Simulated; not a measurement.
Molecular dynamics, with input and output: SnHCl3 (part 1 of 2)

SnHCl3, computed with RKS B3LYP-D4/def2-SVP.

It belongs to a series of runs on one base structure; here: dynamics from the last frame of an earlier run. Figures and captions count atoms from 1; the log counts them from 0 in places.

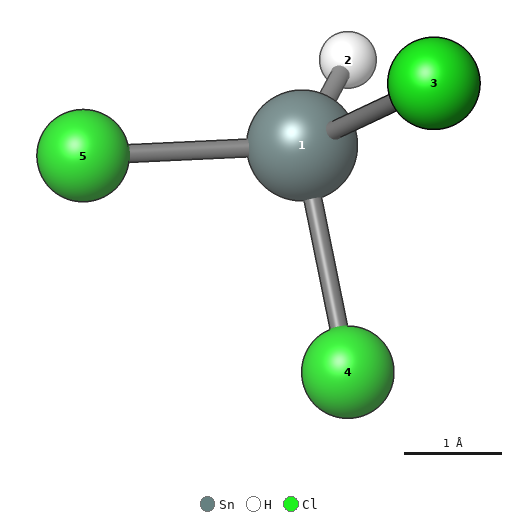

The input geometry (ball-and-stick view, seen at a tilt; atoms are numbered from 1 in the order of the input). Sticks mark near contacts. Bond lengths as drawn: Cl–Sn 2.30 to 2.41 Å and H–Sn 1.73 Å.

Input:
```yaml
crystal:
  periodic: [false, false, false]
  atoms:
    - { symbol: Sn, position_ang: [0.053225, 0.010342, 0.182339] }
    - { symbol: H, position_ang: [0.372389, 0.091513, 1.883925] }
    - { symbol: Cl, position_ang: [2.055907, 0.424074, -1.015591] }
    - { symbol: Cl, position_ang: [-1.186261, 1.724459, -0.963224] }
    - { symbol: Cl, position_ang: [-1.204595, -1.787122, -0.512108] }
basis:
  gaussian: { orbitals: def2-SVP }
hamiltonian:
  xc: b3lyp
  dispersion: d4
md:
  timestep: 0.25
  n_steps: 100
  ensemble: nve
  temperature: 2000.0
  initial_velocities: maxwell_boltzmann
  seed: 107935
  masses: [{ species: H, mass: 10.0 }]
```

Hardware: 1 thread of Arm Neoverse V2, 24 GiB of memory available, shared host.

Command:
```bash
dft run input.yaml --threads 1 --pin off --max-ram 2048MiB --backend cpu --events-out ev --progress --plain --runs-dir out
```

Output:
```
Engine: dft, aarch64-unknown-linux-gnu
Functional definition: B3LYP
  parameter a0 = 0.2
  parameter ax = 0.72
  parameter ac = 0.81
  exchange = (1 - a0 - ax)*slater_x + ax*b88_x + a0*exact_x
  correlation = (1 - ac)*vwn_rpa_c + ac*lyp_c
932 factors; integrals over basis functions are off by at most 3.9e-4 eV
mean field evaluation 1: about -43408.3820 eV, gradient 2.3e1 eV
mean field evaluation 2: about -43406.5040 eV, gradient 3.5e1 eV
mean field evaluation 4: about -43409.9339 eV, gradient 5.4e-1 eV
mean field evaluation 8: about -43409.9360 eV, gradient 9.9e-3 eV
mean field -43409.93598906 eV, -1595.2857232865 hartree, gradient 1.8e-5 eV, S^2 0.000000; 0 other end points of the search recorded, 0 dependent functions left out
the calculation of the forces begins
reference -43409.93623027 eV, -1595.2857321508 hartree; 37, 37 occupied and 48, 48 virtual orbitals, 932 factors
md step     0: t =     0.00 fs  T =  2000.0 K  F+E_penalty+E_count = -43410.23914856 eV  E_kin = 0.775560 eV  conserved = -43409.46358857 eV  (23 SCF iters)
these checks for a lower state are left out or cut short: starts, cluster_reference, orbital_swaps, neighbouring_geometries, increment
932 factors; integrals over basis functions are off by at most 3.9e-4 eV
mean field evaluation 16: about -43409.9334 eV, gradient 3.8e-1 eV
mean field -43409.93351614 eV, -1595.2856324084 hartree, gradient 1.8e-5 eV, S^2 0.000000; 0 other end points of the search recorded, 0 dependent functions left out
the calculation of the forces begins
reference -43409.93375739 eV, -1595.2856412741 hartree; 37, 37 occupied and 48, 48 virtual orbitals, 932 factors
md step     1: t =     0.25 fs  T =  1993.8 K  F+E_penalty+E_count = -43410.23674280 eV  E_kin = 0.773154 eV  conserved = -43409.46358841 eV  (21 SCF iters)
[... from here on the SCF iterations and repeated set-up lines of each step are left out, up to the last step ...]
md step     2: t =     0.50 fs  T =  1986.5 K  F+E_penalty+E_count = -43410.23392059 eV  E_kin = 0.770332 eV  conserved = -43409.46358820 eV  (21 SCF iters)
md step     3: t =     0.75 fs  T =  1978.2 K  F+E_penalty+E_count = -43410.23068508 eV  E_kin = 0.767097 eV  conserved = -43409.46358797 eV  (21 SCF iters)
md step     4: t =     1.00 fs  T =  1968.8 K  F+E_penalty+E_count = -43410.22704000 eV  E_kin = 0.763452 eV  conserved = -43409.46358770 eV  (21 SCF iters)
md step     5: t =     1.25 fs  T =  1958.3 K  F+E_penalty+E_count = -43410.22298964 eV  E_kin = 0.759402 eV  conserved = -43409.46358740 eV  (21 SCF iters)
md step     6: t =     1.50 fs  T =  1946.9 K  F+E_penalty+E_count = -43410.21853879 eV  E_kin = 0.754952 eV  conserved = -43409.46358707 eV  (21 SCF iters)
md step     7: t =     1.75 fs  T =  1934.4 K  F+E_penalty+E_count = -43410.21369292 eV  E_kin = 0.750106 eV  conserved = -43409.46358683 eV  (21 SCF iters)
md step     8: t =     2.00 fs  T =  1920.9 K  F+E_penalty+E_count = -43410.20845761 eV  E_kin = 0.744871 eV  conserved = -43409.46358644 eV  (21 SCF iters)
md step     9: t =     2.25 fs  T =  1906.4 K  F+E_penalty+E_count = -43410.20283925 eV  E_kin = 0.739253 eV  conserved = -43409.46358600 eV  (21 SCF iters)
md step    10: t =     2.50 fs  T =  1890.9 K  F+E_penalty+E_count = -43410.19684467 eV  E_kin = 0.733259 eV  conserved = -43409.46358557 eV  (20 SCF iters)
md step    11: t =     2.75 fs  T =  1874.5 K  F+E_penalty+E_count = -43410.19048108 eV  E_kin = 0.726896 eV  conserved = -43409.46358519 eV  (21 SCF iters)
md step    12: t =     3.00 fs  T =  1857.2 K  F+E_penalty+E_count = -43410.18375594 eV  E_kin = 0.720171 eV  conserved = -43409.46358466 eV  (21 SCF iters)
md step    13: t =     3.25 fs  T =  1838.9 K  F+E_penalty+E_count = -43410.17667747 eV  E_kin = 0.713093 eV  conserved = -43409.46358420 eV  (21 SCF iters)
md step    14: t =     3.50 fs  T =  1819.8 K  F+E_penalty+E_count = -43410.16925399 eV  E_kin = 0.705670 eV  conserved = -43409.46358367 eV  (21 SCF iters)
md step    15: t =     3.75 fs  T =  1799.8 K  F+E_penalty+E_count = -43410.16149429 eV  E_kin = 0.697911 eV  conserved = -43409.46358302 eV  (21 SCF iters)
md step    16: t =     4.00 fs  T =  1778.9 K  F+E_penalty+E_count = -43410.15340777 eV  E_kin = 0.689825 eV  conserved = -43409.46358245 eV  (23 SCF iters)
md step    17: t =     4.25 fs  T =  1757.2 K  F+E_penalty+E_count = -43410.14500396 eV  E_kin = 0.681422 eV  conserved = -43409.46358186 eV  (23 SCF iters)
md step    18: t =     4.50 fs  T =  1734.8 K  F+E_penalty+E_count = -43410.13629305 eV  E_kin = 0.672712 eV  conserved = -43409.46358150 eV  (23 SCF iters)
md step    19: t =     4.75 fs  T =  1711.5 K  F+E_penalty+E_count = -43410.12728489 eV  E_kin = 0.663704 eV  conserved = -43409.46358087 eV  (23 SCF iters)
md step    20: t =     5.00 fs  T =  1687.6 K  F+E_penalty+E_count = -43410.11799045 eV  E_kin = 0.654410 eV  conserved = -43409.46358021 eV  (23 SCF iters)
md step    21: t =     5.25 fs  T =  1662.9 K  F+E_penalty+E_count = -43410.10842078 eV  E_kin = 0.644841 eV  conserved = -43409.46357954 eV  (26 SCF iters)
md step    22: t =     5.50 fs  T =  1637.5 K  F+E_penalty+E_count = -43410.09858732 eV  E_kin = 0.635008 eV  conserved = -43409.46357884 eV  (23 SCF iters)
md step    23: t =     5.75 fs  T =  1611.5 K  F+E_penalty+E_count = -43410.08850183 eV  E_kin = 0.624924 eV  conserved = -43409.46357812 eV  (23 SCF iters)
md step    24: t =     6.00 fs  T =  1584.9 K  F+E_penalty+E_count = -43410.07817705 eV  E_kin = 0.614599 eV  conserved = -43409.46357799 eV  (24 SCF iters)
md step    25: t =     6.25 fs  T =  1557.7 K  F+E_penalty+E_count = -43410.06762424 eV  E_kin = 0.604047 eV  conserved = -43409.46357723 eV  (24 SCF iters)
md step    26: t =     6.50 fs  T =  1529.9 K  F+E_penalty+E_count = -43410.05685688 eV  E_kin = 0.593280 eV  conserved = -43409.46357645 eV  (24 SCF iters)
md step    27: t =     6.75 fs  T =  1501.7 K  F+E_penalty+E_count = -43410.04588814 eV  E_kin = 0.582312 eV  conserved = -43409.46357565 eV  (24 SCF iters)
md step    28: t =     7.00 fs  T =  1472.9 K  F+E_penalty+E_count = -43410.03473157 eV  E_kin = 0.571157 eV  conserved = -43409.46357482 eV  (23 SCF iters)
md step    29: t =     7.25 fs  T =  1443.7 K  F+E_penalty+E_count = -43410.02340105 eV  E_kin = 0.559827 eV  conserved = -43409.46357399 eV  (24 SCF iters)
md step    30: t =     7.50 fs  T =  1414.0 K  F+E_penalty+E_count = -43410.01191078 eV  E_kin = 0.548338 eV  conserved = -43409.46357312 eV  (24 SCF iters)
md step    31: t =     7.75 fs  T =  1384.0 K  F+E_penalty+E_count = -43410.00027534 eV  E_kin = 0.536703 eV  conserved = -43409.46357223 eV  (24 SCF iters)
md step    32: t =     8.00 fs  T =  1353.7 K  F+E_penalty+E_count = -43409.98850961 eV  E_kin = 0.524938 eV  conserved = -43409.46357131 eV  (23 SCF iters)
md step    33: t =     8.25 fs  T =  1323.1 K  F+E_penalty+E_count = -43409.97662865 eV  E_kin = 0.513058 eV  conserved = -43409.46357020 eV  (23 SCF iters)
md step    34: t =     8.50 fs  T =  1292.2 K  F+E_penalty+E_count = -43409.96464835 eV  E_kin = 0.501079 eV  conserved = -43409.46356926 eV  (23 SCF iters)
md step    35: t =     8.75 fs  T =  1261.1 K  F+E_penalty+E_count = -43409.95258442 eV  E_kin = 0.489016 eV  conserved = -43409.46356830 eV  (24 SCF iters)
md step    36: t =     9.00 fs  T =  1229.8 K  F+E_penalty+E_count = -43409.94045297 eV  E_kin = 0.476886 eV  conserved = -43409.46356732 eV  (24 SCF iters)
md step    37: t =     9.25 fs  T =  1198.4 K  F+E_penalty+E_count = -43409.92827039 eV  E_kin = 0.464704 eV  conserved = -43409.46356622 eV  (24 SCF iters)
md step    38: t =     9.50 fs  T =  1166.9 K  F+E_penalty+E_count = -43409.91605344 eV  E_kin = 0.452488 eV  conserved = -43409.46356507 eV  (23 SCF iters)
md step    39: t =     9.75 fs  T =  1135.3 K  F+E_penalty+E_count = -43409.90381928 eV  E_kin = 0.440255 eV  conserved = -43409.46356403 eV  (23 SCF iters)
md step    40: t =    10.00 fs  T =  1103.8 K  F+E_penalty+E_count = -43409.89158501 eV  E_kin = 0.428022 eV  conserved = -43409.46356298 eV  (24 SCF iters)
md step    41: t =    10.25 fs  T =  1072.3 K  F+E_penalty+E_count = -43409.87936810 eV  E_kin = 0.415806 eV  conserved = -43409.46356191 eV  (24 SCF iters)
md step    42: t =    10.50 fs  T =  1040.9 K  F+E_penalty+E_count = -43409.86718620 eV  E_kin = 0.403625 eV  conserved = -43409.46356083 eV  (24 SCF iters)
md step    43: t =    10.75 fs  T =  1009.6 K  F+E_penalty+E_count = -43409.85505712 eV  E_kin = 0.391497 eV  conserved = -43409.46355974 eV  (23 SCF iters)
md step    44: t =    11.00 fs  T =   978.5 K  F+E_penalty+E_count = -43409.84299886 eV  E_kin = 0.379440 eV  conserved = -43409.46355864 eV  (27 SCF iters)
md step    45: t =    11.25 fs  T =   947.6 K  F+E_penalty+E_count = -43409.83102952 eV  E_kin = 0.367472 eV  conserved = -43409.46355753 eV  (24 SCF iters)
md step    46: t =    11.50 fs  T =   917.0 K  F+E_penalty+E_count = -43409.81916728 eV  E_kin = 0.355611 eV  conserved = -43409.46355642 eV  (24 SCF iters)
md step    47: t =    11.75 fs  T =   886.8 K  F+E_penalty+E_count = -43409.80743048 eV  E_kin = 0.343875 eV  conserved = -43409.46355539 eV  (24 SCF iters)
md step    48: t =    12.00 fs  T =   856.9 K  F+E_penalty+E_count = -43409.79583726 eV  E_kin = 0.332283 eV  conserved = -43409.46355433 eV  (24 SCF iters)
md step    49: t =    12.25 fs  T =   827.4 K  F+E_penalty+E_count = -43409.78440584 eV  E_kin = 0.320853 eV  conserved = -43409.46355321 eV  (24 SCF iters)
md step    50: t =    12.50 fs  T =   798.4 K  F+E_penalty+E_count = -43409.77315434 eV  E_kin = 0.309602 eV  conserved = -43409.46355197 eV  (23 SCF iters)
md step    51: t =    12.75 fs  T =   769.9 K  F+E_penalty+E_count = -43409.76210103 eV  E_kin = 0.298550 eV  conserved = -43409.46355078 eV  (24 SCF iters)
md step    52: t =    13.00 fs  T =   742.0 K  F+E_penalty+E_count = -43409.75126383 eV  E_kin = 0.287714 eV  conserved = -43409.46354964 eV  (24 SCF iters)
md step    53: t =    13.25 fs  T =   714.6 K  F+E_penalty+E_count = -43409.74066052 eV  E_kin = 0.277112 eV  conserved = -43409.46354856 eV  (24 SCF iters)
md step    54: t =    13.50 fs  T =   687.9 K  F+E_penalty+E_count = -43409.73030857 eV  E_kin = 0.266761 eV  conserved = -43409.46354750 eV  (24 SCF iters)
md step    55: t =    13.75 fs  T =   661.9 K  F+E_penalty+E_count = -43409.72022522 eV  E_kin = 0.256679 eV  conserved = -43409.46354645 eV  (24 SCF iters)
md step    56: t =    14.00 fs  T =   636.7 K  F+E_penalty+E_count = -43409.71042724 eV  E_kin = 0.246882 eV  conserved = -43409.46354530 eV  (24 SCF iters)
md step    57: t =    14.25 fs  T =   612.2 K  F+E_penalty+E_count = -43409.70093142 eV  E_kin = 0.237387 eV  conserved = -43409.46354430 eV  (24 SCF iters)
md step    58: t =    14.50 fs  T =   588.5 K  F+E_penalty+E_count = -43409.69175376 eV  E_kin = 0.228210 eV  conserved = -43409.46354337 eV  (24 SCF iters)
md step    59: t =    14.75 fs  T =   565.7 K  F+E_penalty+E_count = -43409.68290979 eV  E_kin = 0.219367 eV  conserved = -43409.46354243 eV  (24 SCF iters)
md step    60: t =    15.00 fs  T =   543.8 K  F+E_penalty+E_count = -43409.67441462 eV  E_kin = 0.210873 eV  conserved = -43409.46354153 eV  (24 SCF iters)
md step    61: t =    15.25 fs  T =   522.8 K  F+E_penalty+E_count = -43409.66628273 eV  E_kin = 0.202742 eV  conserved = -43409.46354067 eV  (24 SCF iters)
md step    62: t =    15.50 fs  T =   502.8 K  F+E_penalty+E_count = -43409.65852798 eV  E_kin = 0.194988 eV  conserved = -43409.46353986 eV  (21 SCF iters)
md step    63: t =    15.75 fs  T =   483.8 K  F+E_penalty+E_count = -43409.65116361 eV  E_kin = 0.187624 eV  conserved = -43409.46353921 eV  (21 SCF iters)
md step    64: t =    16.00 fs  T =   465.9 K  F+E_penalty+E_count = -43409.64420184 eV  E_kin = 0.180663 eV  conserved = -43409.46353847 eV  (21 SCF iters)
md step    65: t =    16.25 fs  T =   449.0 K  F+E_penalty+E_count = -43409.63765447 eV  E_kin = 0.174117 eV  conserved = -43409.46353782 eV  (21 SCF iters)
md step    66: t =    16.50 fs  T =   433.2 K  F+E_penalty+E_count = -43409.63153227 eV  E_kin = 0.167995 eV  conserved = -43409.46353722 eV  (21 SCF iters)
md step    67: t =    16.75 fs  T =   418.6 K  F+E_penalty+E_count = -43409.62584517 eV  E_kin = 0.162308 eV  conserved = -43409.46353668 eV  (21 SCF iters)
md step    68: t =    17.00 fs  T =   405.0 K  F+E_penalty+E_count = -43409.62060221 eV  E_kin = 0.157066 eV  conserved = -43409.46353619 eV  (27 SCF iters)
md step    69: t =    17.25 fs  T =   392.7 K  F+E_penalty+E_count = -43409.61581142 eV  E_kin = 0.152276 eV  conserved = -43409.46353577 eV  (21 SCF iters)
md step    70: t =    17.50 fs  T =   381.5 K  F+E_penalty+E_count = -43409.61147987 eV  E_kin = 0.147944 eV  conserved = -43409.46353541 eV  (21 SCF iters)
md step    71: t =    17.75 fs  T =   371.5 K  F+E_penalty+E_count = -43409.60761359 eV  E_kin = 0.144078 eV  conserved = -43409.46353511 eV  (21 SCF iters)
md step    72: t =    18.00 fs  T =   362.8 K  F+E_penalty+E_count = -43409.60421754 eV  E_kin = 0.140683 eV  conserved = -43409.46353489 eV  (21 SCF iters)
md step    73: t =    18.25 fs  T =   355.3 K  F+E_penalty+E_count = -43409.60129559 eV  E_kin = 0.137761 eV  conserved = -43409.46353473 eV  (21 SCF iters)
md step    74: t =    18.50 fs  T =   349.0 K  F+E_penalty+E_count = -43409.59885049 eV  E_kin = 0.135316 eV  conserved = -43409.46353464 eV  (21 SCF iters)
md step    75: t =    18.75 fs  T =   343.9 K  F+E_penalty+E_count = -43409.59688377 eV  E_kin = 0.133349 eV  conserved = -43409.46353455 eV  (21 SCF iters)
md step    76: t =    19.00 fs  T =   340.0 K  F+E_penalty+E_count = -43409.59539604 eV  E_kin = 0.131861 eV  conserved = -43409.46353462 eV  (21 SCF iters)
md step    77: t =    19.25 fs  T =   337.4 K  F+E_penalty+E_count = -43409.59438650 eV  E_kin = 0.130852 eV  conserved = -43409.46353475 eV  (21 SCF iters)
md step    78: t =    19.50 fs  T =   336.1 K  F+E_penalty+E_count = -43409.59385325 eV  E_kin = 0.130318 eV  conserved = -43409.46353496 eV  (21 SCF iters)
md step    79: t =    19.75 fs  T =   335.9 K  F+E_penalty+E_count = -43409.59379320 eV  E_kin = 0.130258 eV  conserved = -43409.46353525 eV  (21 SCF iters)
md step    80: t =    20.00 fs  T =   337.0 K  F+E_penalty+E_count = -43409.59420208 eV  E_kin = 0.130666 eV  conserved = -43409.46353561 eV  (21 SCF iters)
md step    81: t =    20.25 fs  T =   339.2 K  F+E_penalty+E_count = -43409.59507444 eV  E_kin = 0.131538 eV  conserved = -43409.46353604 eV  (21 SCF iters)
md step    82: t =    20.50 fs  T =   342.6 K  F+E_penalty+E_count = -43409.59640363 eV  E_kin = 0.132867 eV  conserved = -43409.46353655 eV  (21 SCF iters)
md step    83: t =    20.75 fs  T =   347.2 K  F+E_penalty+E_count = -43409.59818186 eV  E_kin = 0.134645 eV  conserved = -43409.46353714 eV  (21 SCF iters)
md step    84: t =    21.00 fs  T =   352.9 K  F+E_penalty+E_count = -43409.60040020 eV  E_kin = 0.136862 eV  conserved = -43409.46353779 eV  (21 SCF iters)
md step    85: t =    21.25 fs  T =   359.8 K  F+E_penalty+E_count = -43409.60304858 eV  E_kin = 0.139510 eV  conserved = -43409.46353852 eV  (21 SCF iters)
md step    86: t =    21.50 fs  T =   367.7 K  F+E_penalty+E_count = -43409.60611547 eV  E_kin = 0.142577 eV  conserved = -43409.46353894 eV  (21 SCF iters)
md step    87: t =    21.75 fs  T =   376.6 K  F+E_penalty+E_count = -43409.60958938 eV  E_kin = 0.146050 eV  conserved = -43409.46353980 eV  (21 SCF iters)
md step    88: t =    22.00 fs  T =   386.6 K  F+E_penalty+E_count = -43409.61345671 eV  E_kin = 0.149916 eV  conserved = -43409.46354073 eV  (21 SCF iters)
md step    89: t =    22.25 fs  T =   397.5 K  F+E_penalty+E_count = -43409.61770322 eV  E_kin = 0.154161 eV  conserved = -43409.46354172 eV  (20 SCF iters)
```

The B3LYP-D4/def2-SVP dynamics run behind this (5 atoms in its input) needed 6.7 min on one thread of Arm Neoverse V2. The machine was shared, and the program was a development build.
